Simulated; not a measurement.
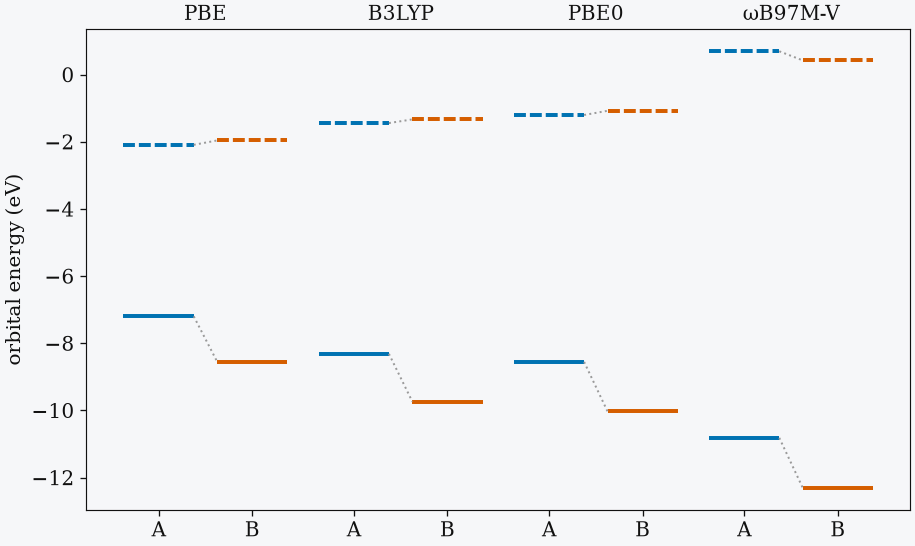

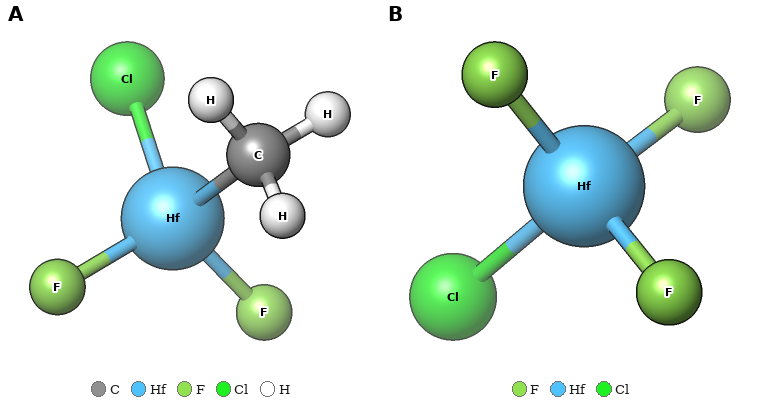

One change: A, CH₃ClF₂Hf (SMILES [CH3][Hf]([F])([F])[Cl]), becomes B, HfClF₃ (SMILES [F][Hf]([F])([F])[Cl]). CH₃ on Hf is replaced by F. HOMO (solid) and LUMO (dashed) computed in def2-TZVPP at PBE0-D4/def2-TZVP geometries, both minima by their frequencies, gas phase. Empty levels above zero depend strongly on the basis.

**What does the change do to HOMO and LUMO?**

PBE: the HOMO falls by 1.35 eV, the LUMO rises by 0.13 eV, and the separation goes from 5.11 to 6.59 eV. B3LYP: the HOMO falls by 1.42 eV, the LUMO rises by 0.11 eV, and the separation goes from 6.87 to 8.41 eV. PBE0: the HOMO falls by 1.47 eV, the LUMO rises by 0.12 eV, and the separation goes from 7.35 to 8.95 eV. ωB97M-V: the HOMO falls by 1.49 eV, the LUMO falls by 0.27 eV, and the separation goes from 11.51 to 12.73 eV.

**Do the functionals agree on the effect?**

Not on every direction; the HOMO shift lies between −1.49 and −1.35 eV and the LUMO shift between −0.27 and 0.13 eV, while the separations themselves differ by up to 6.4 eV between functionals.

Caveats: core potentials past krypton; spin-orbit coupling is left out, and with Hf it can shift these values.
